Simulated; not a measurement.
**C$_{2}$H$_{8}$NSc (SMILES [CH3][Sc]([CH3])[NH2]): density, localisation and related maps**

```json
{"atom": "C", "x (Å)": "1.2920", "y (Å)": "-0.8873", "z (Å)": "0.8924"}
{"atom": "C", "x (Å)": "-2.3666", "y (Å)": "-0.0743", "z (Å)": "0.2594"}
{"atom": "N", "x (Å)": "0.0050", "y (Å)": "2.4573", "z (Å)": "1.2143"}
{"atom": "Sc", "x (Å)": "-0.3424", "y (Å)": "0.5762", "z (Å)": "0.8069"}
{"atom": "H", "x (Å)": "2.1463", "y (Å)": "-0.6041", "z (Å)": "0.2474"}
{"atom": "H", "x (Å)": "0.9685", "y (Å)": "-1.8961", "z (Å)": "0.5733"}
{"atom": "H", "x (Å)": "1.7043", "y (Å)": "-0.9929", "z (Å)": "1.9150"}
{"atom": "H", "x (Å)": "-3.1187", "y (Å)": "0.1962", "z (Å)": "1.0256"}
{"atom": "H", "x (Å)": "-2.4313", "y (Å)": "-1.1694", "z (Å)": "0.1177"}
{"atom": "H", "x (Å)": "-2.7126", "y (Å)": "0.3907", "z (Å)": "-0.6843"}
{"atom": "H", "x (Å)": "0.9028", "y (Å)": "2.8647", "z (Å)": "1.4740"}
{"atom": "H", "x (Å)": "-0.6775", "y (Å)": "3.2146", "z (Å)": "1.2071"}
```

Geometry: PBE0-D4/def2-SVP.

All numbers below come from isolated molecule in a Gaussian basis; Kohn-Sham density functional theory, functional PBE0.

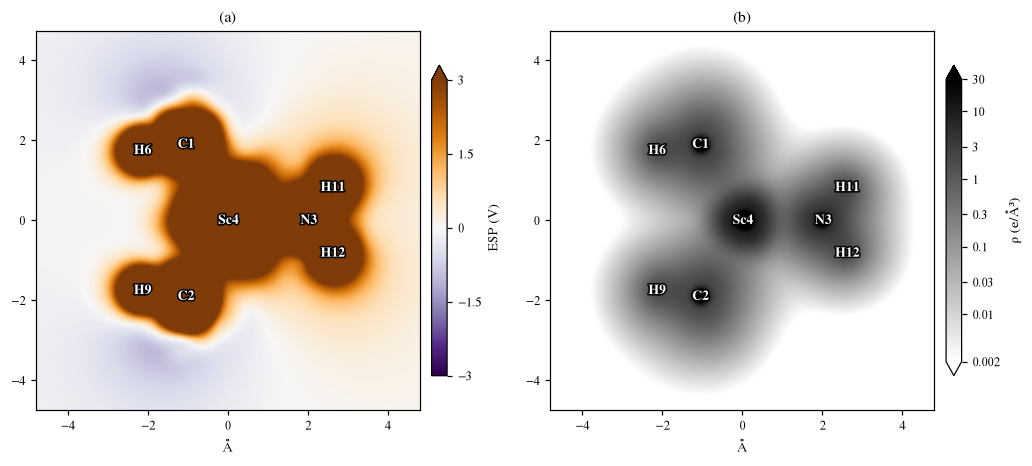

Figure 1. (a) molecular electrostatic potential; (b) total electron density on the plane of atoms Sc4, N3 and H12.

Describe what can be read from this map.

- The section cuts through C, N, Sc and H sites.
- Sc–N (1.96 Å): ρ at the midpoint is about 0.77 e/Å³.
- C–Sc (2.20 Å): the density is about 0.57 e/Å³ at the midpoint.
- N–H (1.02 Å): the density is about 2.8 e/Å³ at the midpoint.
- C–H (1.11 Å): ρ at the midpoint is about 1.9 e/Å³.
- In this plane, outside the dense part of the molecule, the potential is most negative (−1.0 V) near C1 and C2.

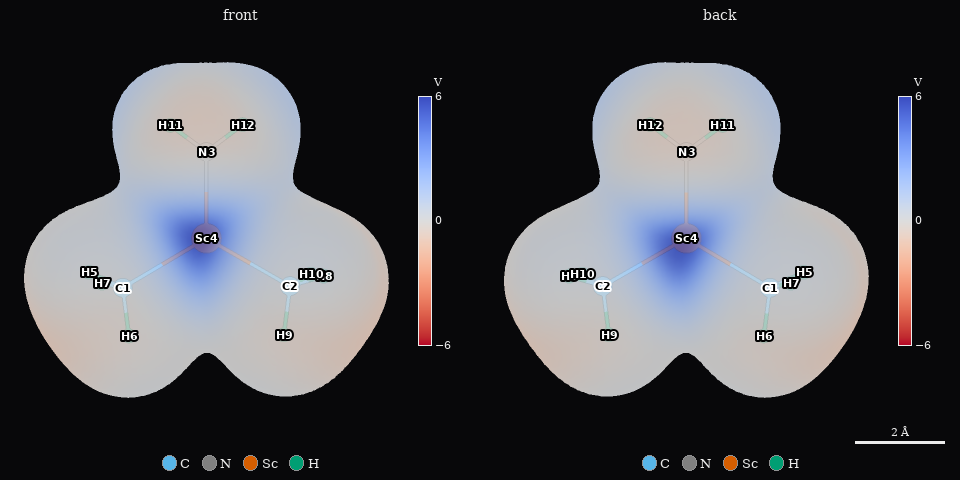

Figure 2. The electrostatic potential painted on the density surface at 0.001 e/bohr³, seen from the front and from behind; the colour scale runs from red (negative) to blue (positive).

Describe the electrostatic potential map.

The most negative region (about −0.8 V) lies over C1 and C2, the most positive (about +5.2 V) over Sc4.

What dipole moment does the calculation give?

Its dipole moment is 1.50 D.

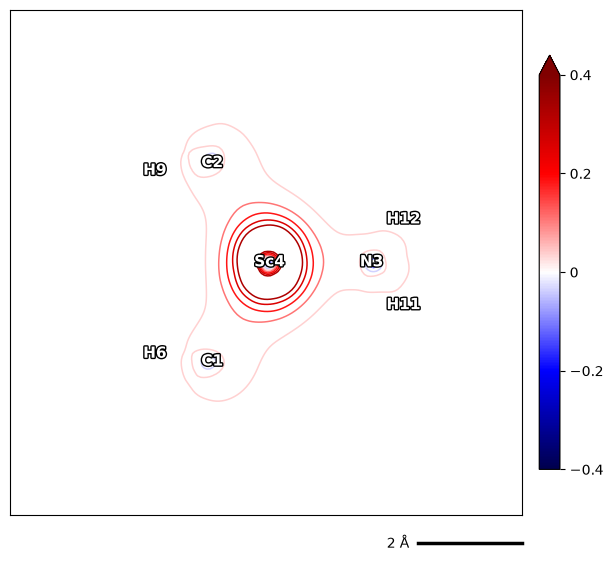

Figure 3. The LUMO on the plane of atoms Sc4, N3 and H11 (values in Å⁻³ᐟ²; the overall sign is arbitrary).

Where does this orbital lie, and at what energy?

By Hirshfeld shares it lies mainly on Sc4 (about 85 %). Its energy is −1.50 eV.

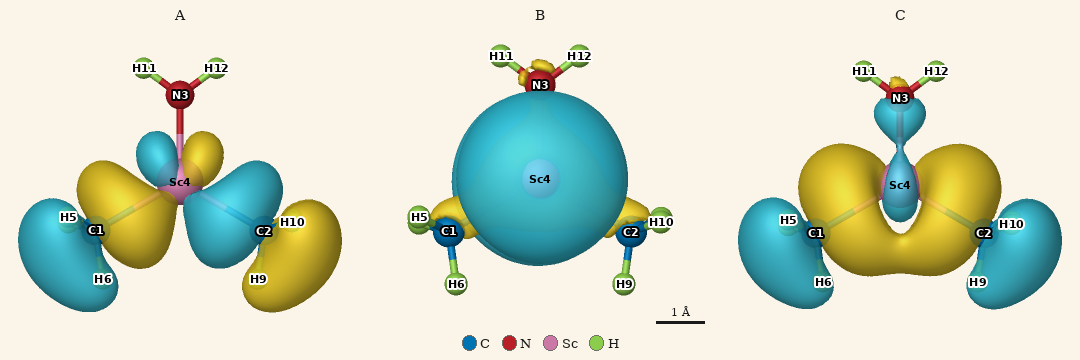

Figure 4. Three frontier orbitals at ±0.06 Å⁻³ᐟ² (yellow and cyan are the two phases), in no order.

Which picture is the HOMO−1, the HOMO and the LUMO?

C is the HOMO−1 (−7.07 eV). It lies mainly on C1 (about 30 %), C2 (about 30 %) and Sc4 (about 25 %). A is the HOMO (−6.55 eV). It lies mainly on C1 (about 30 %), C2 (about 30 %) and Sc4 (about 25 %). B is the LUMO (−1.50 eV). Its weight (Hirshfeld) is mainly on Sc4 (about 85 %).

What is the HOMO–LUMO gap?

5.05 eV between the orbital energies.

Cost: the run behind this (12 atoms in its input) took 6 s of wall time on 2 threads of Intel Xeon Platinum 8488C (Sapphire Rapids). The command was `dft run input.yaml --threads 2 --pin off --max-ram 5220MiB --events-out events.jsonl --progress --plain --runs-dir runs`. The host was shared with other jobs. The program was a development build.
